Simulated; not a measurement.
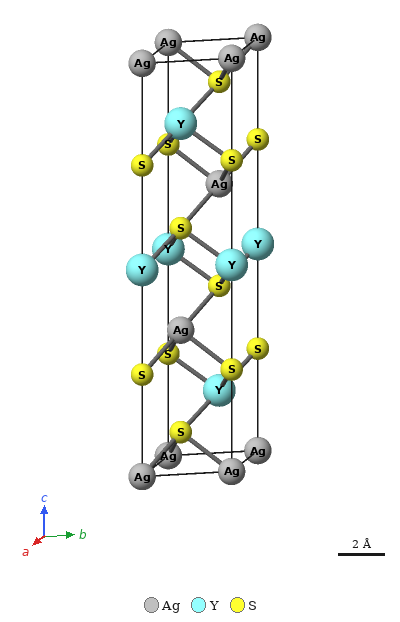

Figure 1. The structure as given in the input (ball-and-stick view of the cell 3 times as large as that of the calculation, set on its symmetry axes, seen slightly off an axis). An atom can appear more than once, as a periodic image.

# Run report: YAgS$_{2}$, Wannier-function calculation

The run: Wannier-function calculation of YAgS$_{2}$ (R-3m, 4 atoms in the cell). Method and program: maximally localised Wannier functions of r2SCAN bands, plane waves, PAW, no spin polarisation.

The structure was built on a prototype by a generator; it need not be a known phase. The geometry comes from this level: r2SCAN. It belongs to a series of runs on one base structure; here: metal d.

### Input file
```yaml
crystal:
  lattice:
    - [2.0028867167, 1.156367185, 6.1723535525]
    - [-2.0028867167, 1.156367185, 6.1723535525]
    - [0.0, -2.31273437, 6.1723535525]
  atoms:
    - { symbol: Ag, position: [1.0, 0.0, 0.0] }
    - { symbol: "Y", position: [0.5, 0.5, 0.5] }
    - { symbol: S, position: [0.2468695359, 0.2468695359, 0.2468695359] }
    - { symbol: S, position: [0.7531304641, 0.7531304641, 0.7531304641] }
kpoints:
  mp_grid: { grid: [6, 6, 6] }
  band_path:
    path:
      - [[0.0, 0.0, 0.0], [0.5, 0.5, 0.5], [0.8099342593929, 0.1900657406071, 0.5]]
      - [[0.5, -0.1900657406071, 0.1900657406071], [0.5, 6.398252385354e-17, -6.69646906787e-18], [0.0, 0.0, 0.0], [0.3450328703035, -0.3450328703035, 2.401481585632e-33]]
      - [[0.6549671296965, 1.118180214164e-16, 0.3450328703035], [0.5, -1.339293813574e-17, 0.5], [0.0, 0.0, 0.0]]
    npoints: 10
hamiltonian:
  xc: r2scan
scf:
  occupations: { method: fixed }
  n_extra_bands: 6
output:
  forces: false
  stress: false
  eigenvalues: true
  wannier:
    kmesh: [6, 6, 6]
    projections: [{ species: Ag, l: d, shell: 4 }, { species: "Y", l: d, shell: 4 }]
    minimise: true
    write_hr: true
    conv_tol: 1.0e-08
    max_iter: 3000
```

### File wannier.win
```
! dft wannier90 interface
! projections by site (counted from 0) and shell: 0 4D, 1 4D
! states of the run's bands (counted from 1): combinations of 11-28
! their least projectability: 0.3110
num_bands = 10
num_wann  = 10
num_iter  = 2000
conv_tol = 1e-8
conv_window = 5
guiding_centres = true
write_hr = true

begin unit_cell_cart
Ang
       2.0028867166626996       1.1563671850215351             6.1723535525
      -2.0028867166626996       1.1563671850215351             6.1723535525
                      0.0      -2.3127343700430703             6.1723535525
end unit_cell_cart

begin atoms_frac
Ag                       1.0                      0.0                      0.0
Y                        0.5                      0.5                      0.5
S               0.2468695359             0.2468695359             0.2468695359
S               0.7531304641             0.7531304641             0.7531304641
end atoms_frac

mp_grid = 6 6 6
```

Run on 4 threads of Intel Xeon @ 2.50GHz (Skylake/Cascade Lake), 32 GiB of memory available, shared host.

Launched with:
```bash
dft run input.yaml --threads 4 --pin off --max-ram 3686MiB --backend cpu --events-out ev --progress --plain --runs-dir out
```

### Log
```
basis.fft_grid_basis auto: the FFT boxes are laid along the combinations [[1, 0, -1], [0, 1, -1], [0, 0, 1]] of the cell's own vectors, 4.006, 4.006 and 6.591 Å long. The dense box has 30×30×50 points. Along the cell's own vectors, as sized, it would have 50×50×50, 2.78 times as many. Of the 12 symmetry operations that the crystal satisfies within crystal.symmetry.tolerance (time reversal apart; of a slab, those that keep its plane) the dense box along the cell's own vectors carries 12, and the one as laid loses 8 of those. basis.fft_grid_basis: typed keeps the cell's own vectors: state it where this run's energies or levels are differenced outside the engine with another run's, or held beside a run that keeps those vectors.
scf.n_extra_bands = 6 over 21 filled bands (N_el = 42.0): the run solves 27 bands
Engine: dft, x86_64-unknown-linux-gnu
Pseudopotentials: kind: paw
Pseudopotential: Ag, paw, valence charge 19, recommended cutoff 500 eV (meta_gga), Ag.paw
Pseudopotential: Y, paw, valence charge 11, recommended cutoff 500 eV (meta_gga), Y.paw
Pseudopotential: S, paw, valence charge 6, recommended cutoff 500 eV (meta_gga), S.paw
Functional definition: r2SCAN
  parameter k0 = 0.174
  parameter k1 = 0.065
  parameter a1 = 4.9479
  exchange = r2scan_x(k0 = k0, k1 = k1, a1 = a1)
  correlation = r2scan_c
Crystal: 4 atoms, lattice volume = 85.774 Å³
Basis set: ecut = 500 eV, 2165 PW (Γ), FFT grids on a1−a3, a2−a3, a3, exchange–correlation on 120×120×200 points (64 copies of the dense FFT grid, shifted against one another)
Bands: 27, of which v1, the nominal top of the filled ones, is band 21 counted from 1 (20 counted from 0)
Symmetry: 12 space group operations
Space group: R-3m (ITA 166), of the structure as read, at distance tolerance 4.4e-5 Å
k-points: 32 of 216
Non-local potential: Ag, projectors of the file, l = 0: 3, l = 1: 2, l = 2: 2, l = 3: 1
Non-local potential: Y, projectors of the file, l = 0: 3, l = 1: 2, l = 2: 2, l = 3: 1
Non-local potential: S, projectors of the file, l = 0: 2, l = 1: 2, l = 2: 2
PAW form: soft (Blöchl's): semilocal exchange-correlation on the pseudo side does not see the compensation charge
PAW frozen core: Ag, regenerated for the run's functional (the file was generated under x = pbe(κ = 0.804, μ = 0.2195149727645171), c = pbe(β = 0.06672455060314922))
PAW frozen core: Y, regenerated for the run's functional (the file was generated under x = pbe(κ = 0.804, μ = 0.2195149727645171), c = pbe(β = 0.06672455060314922))
PAW frozen core: S, regenerated for the run's functional (the file was generated under x = pbe(κ = 0.804, μ = 0.2195149727645171), c = pbe(β = 0.06672455060314922))
PAW one-centre angular grid: Ag, 590 points (default); XC on 160 Gauss nodes
PAW one-centre angular grid: Y, 590 points (default); XC on 160 Gauss nodes
PAW one-centre angular grid: S, 302 points (default); XC on 160 Gauss nodes
Initial density: superposition of atomic densities (neutral atoms: chi_scale 0, normalization atom), corrected by the library's trained network
Initial wavefunctions: pseudopotential atomic-orbital guess
Functional: x = r2scan, c = r2scan; τ floored in thin density (d = 2e-4 eV/Å³)
SCF iter   1: F=—  HF=-13281.421640 eV  |F-HF|=—  |Δ(HF+E_count)|=         —  Δρ=8.30e-3  dr2=8.62e-2  dr2_τ=2.04e-2  ethr=1.77e-3  ⟨swp⟩=5.1  Hψ=3065  notcnv=0  defer=117
preconditioner: auto → Resta (q_TF=auto, 2.422 Å⁻¹)  ε∞=4.4  [insulator: Δε(μ)=2.523 eV  Ē_g=12.299 eV  n_scr=22 (ndim 8)  ℏωp=22.7 eV  f_vac=0.000  ε∞_Penn≈4.4]
SCF iter   2: F=—  HF=-13281.446793 eV  |F-HF|=—  |Δ(HF+E_count)|=   2.52e-2  Δρ=4.10e-3  dr2=1.31e-2  dr2_τ=1.23e-3  ethr=2.05e-4  ⟨swp⟩=2.9  Hψ=1610  notcnv=0  defer=124
SCF iter   3: F=—  HF=-13281.445320 eV  |F-HF|=—  |Δ(HF+E_count)|=   1.47e-3  Δρ=1.42e-3  dr2=1.22e-3  dr2_τ=1.09e-4  ethr=3.11e-5  ⟨swp⟩=2.6  Hψ=1320  notcnv=0  defer=126
SCF iter   4: F=—  HF=-13281.445396 eV  |F-HF|=—  |Δ(HF+E_count)|=   7.57e-5  Δρ=3.93e-4  dr2=8.76e-5  dr2_τ=8.28e-6  ethr=2.90e-6  ⟨swp⟩=2.3  Hψ=1307  notcnv=0  defer=127
SCF iter   5: F=—  HF=-13281.445419 eV  |F-HF|=—  |Δ(HF+E_count)|=   2.33e-5  Δρ=6.13e-5  dr2=2.73e-6  dr2_τ=1.90e-7  ethr=2.09e-7  ⟨swp⟩=2.6  Hψ=1379  notcnv=0  defer=76
SCF iter   6: F=-13281.445420 eV  HF=-13281.445420 eV  |F-HF|=1.76e-9  |Δ(HF+E_count)|=   1.03e-6  Δρ=1.12e-5  dr2=8.36e-8  dr2_τ=1.11e-8  ethr=2.38e-10  ⟨swp⟩=7.3  Hψ=3500  notcnv=0
SCF 1 converged in 6 iterations: F = -13281.445420 eV  dr2 = 8.36e-8
  greatest PAW one-centre occupation: 1.002 electrons in one spin orbital (limit 2), on the Ag atom at site 0 (counted from 0), in its partial waves of l = 1
NSCF: frozen V_eff on 73 k-points
NSCF: frozen V_eff on 35 k-points
the Wannier pass solved 35 of the 216 points of its mesh, and has the states at the others by symmetry: states obtained by the crystal's operations at points that were solved too leave a residual of 4.56e-13 eV (read by the count's bands and the next), within 8.33e-6 eV
NSCF: frozen V_eff on 35 k-points
the Wannier pass solved 35 of the 216 points of its mesh, and has the states at the others by symmetry: states obtained by the crystal's operations at points that were solved too leave a residual of 6.88e-13 eV (read by the count's bands and the next), within 8.33e-6 eV
SCF converged after 6 iterations
Free energy (F): -13281.445420 eV
Harris-Foulkes:  -13281.445420 eV  (|F-HF|=1.76e-9)
Internal energy: -13281.445420 eV  (E = F + TS)
E sigma→0 (E₀):  -13281.445420 eV
Fermi energy:    8.991497 eV
--- Per-component energies (eV) ---
  E_band       = -468.724185
  E_kinetic    = 1047.852364
  E_local      = -4019.673152  (includes V_loc(G=0)·N_el)
  E_nonlocal   = 190.463389
  E_hartree    = 1719.465080
  E_xc         = -530.769619
  E_vxc        = -674.297108  (∫ρ·V_xc dr)
  E_paw        = -7985.973023  (= ΣΔE_a)
  E_vpaw       = -491.452085  (= ΣTr[D̂ρ^β])
  E_aug_tail   = 0.000063  (compensation charges beyond the density's cutoff)
  E_vtau       = 39.452918  (kinetic-family band-sum trace: ∫τ·v_τ [+ j·A + Jᵃ·Aᵃ] dr)
  E_ewald      = -3701.927725
  E_core_change = -0.882798  (= ΣΔE_core)
  E_smearing   = -0.000000  (= −TS)
  E_closure    = -0.000000  (closes the sum)
  Σ components = -13281.445420   (vs F -13281.445420, Δ=0.00e0)
--- Band table (eV; the first three rows and the last of 32) ---
  k-point 0: bands = ["-83.5646", "-46.2437", "-46.2310", "-46.2310", "-34.5555", "-13.9760", "-13.8011", "-13.8011", "-4.0308", "-2.8749", "4.1840", "5.1561", "5.1561", "6.2375", "6.2375", "6.5018", "7.5686", "7.5686", "8.0030", "8.0030", "8.2636", "12.0699", "12.2506", "12.2506", "12.9866", "13.5433", "15.0181"]
  k-point 1: bands = ["-83.5646", "-46.2436", "-46.2314", "-46.2311", "-34.5524", "-13.9613", "-13.8591", "-13.8124", "-3.8205", "-2.9492", "4.4959", "5.2406", "5.3108", "5.9219", "6.1666", "6.3965", "6.6834", "7.3598", "7.4651", "8.1382", "8.8264", "11.9948", "12.5701", "12.6772", "13.3231", "13.9680", "14.6676"]
  k-point 2: bands = ["-83.5646", "-46.2435", "-46.2322", "-46.2313", "-34.5461", "-13.9751", "-13.9284", "-13.8350", "-3.4187", "-3.0321", "4.9308", "5.0492", "5.3742", "5.6280", "6.0270", "6.1517", "6.4091", "6.9030", "7.1988", "8.3981", "8.4296", "11.6688", "12.9067", "13.4856", "13.7077", "14.5512", "15.5424"]
  k-point 31: bands = ["-83.5646", "-46.2437", "-46.2310", "-46.2310", "-34.5555", "-13.9780", "-13.8011", "-13.8011", "-3.6905", "-3.3091", "5.3966", "5.4512", "5.4512", "5.9443", "6.2596", "6.2596", "6.4814", "6.4814", "6.8822", "8.9915", "8.9915", "12.0921", "12.0921", "12.1348", "13.8436", "14.3217", "14.3217"]
Wannier search: line search 1 of at most 3000: gauge-dependent spread (as the search counts it) 1.3522613 Å², largest recent change 2.2e-1 Å² and fall left 3.8e-4 Å² against conv_tol 1.0e-8 Å², 0 stops escaped
Wannier search: line search 100 of at most 3000: gauge-dependent spread (as the search counts it) 1.1987937 Å², largest recent change 1.2e-7 Å² and fall left 1.9e-8 Å² against conv_tol 1.0e-8 Å², 1 stop escaped
WARN: [file] a band of the set crosses the run's gap, since the projections lie in filled bands at some points and in empty ones at others. For the bands on one side, type output.wannier.disentanglement.window
```

### File wannier.spreads.toml
```
omega_i_ang2 = 35.8298454695224
omega_d_ang2 = 0.000000000000008150011920781874
omega_od_ang2 = 1.1987936974452118
omega_total_ang2 = 37.028639166967615
least_projectability = 0.3110408262207006
b_vectors_match_mmn = true
n_iter = 106
converged = true
rejected_fitted_steps = 1

[[wannier]]
r = [2.0028867166667683, 1.1563671850331816, 6.172353552480735]
spread = 1.6732418303804053

[[wannier]]
r = [2.0028867166656146, 1.156367185026568, 6.172353552497344]
spread = 1.6888907907302055

[[wannier]]
r = [2.002886716661601, 1.1563671850225534, 6.1723535524844975]
spread = 1.691812152562349

[[wannier]]
r = [2.002886716666895, 1.1563671850336943, 6.172353552509274]
spread = 2.3831143178450063

[[wannier]]
r = [2.0028867166643343, 1.1563671849952135, 6.172353552506335]
spread = 2.3867556718281975

[[wannier]]
r = [-0.00000000002482698244444668, -0.00000000002176136121171689, 9.25853032876297]
spread = 4.359918360996716

[[wannier]]
r = [0.000000000010588033101680656, 0.000000000027409912691751236, 9.258530328743321]
spread = 4.379235091026771

[[wannier]]
r = [-0.000000000004022980320175837, 0.000000000014389823177259645, 9.258530328728899]
spread = 4.379399246779926

[[wannier]]
r = [0.000000000004181466200913614, 0.000000000014978595074526772, 9.258530328734388]
spread = 7.043073029220977

[[wannier]]
r = [0.000000000002534331116862901, -0.000000000008714143651060726, 9.258530328788746]
spread = 7.043198675600522

[[curvature_check]]
after_line_search = 26
omega_tilde_before_ang2 = 1.2361548139828826
krylov_steps = 54
lowest_ritz_value_ang2 = -0.14268207525590493
residual_ang2 = 2.256200458286777e-16
settled = true
first_negative_step = 3
curvature_along_ang2 = -0.14265437183418528
angle_rad = 0.7393794081173468
omega_tilde_after_ang2 = 1.2028553642655266
outcome = "escaped"

[[curvature_check]]
after_line_search = 106
omega_tilde_before_ang2 = 1.19879369744522
krylov_steps = 53
lowest_ritz_value_ang2 = 9.659718616127212e-5
residual_ang2 = 3.926621022185313e-13
settled = true
outcome = "no-negative-curvature"
```

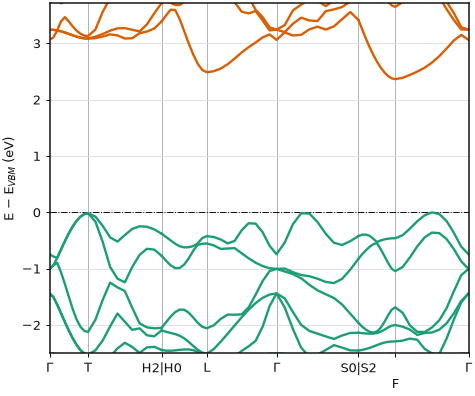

Figure 2. Band structure along Γ–T–H2|H0–L–Γ–S0|S2–F–Γ, with energies from the valence-band top. There is a gap of 2.37 eV on this path, indirect, from between F and Γ to F.

### Results in brief

```tsv
quantity	value
outcome	converged
space group (tolerance 0.01 Å)	R-3m (166)
electrons treated	42
free energy	−13281.4454 eV
total spread of the Wannier functions	37.029 Å²
Fermi energy	8.991 eV
gap on the k-point mesh	2.38 eV
wall time	9.2 s (CPU time 33 s)
peak memory	0.78 GiB
```
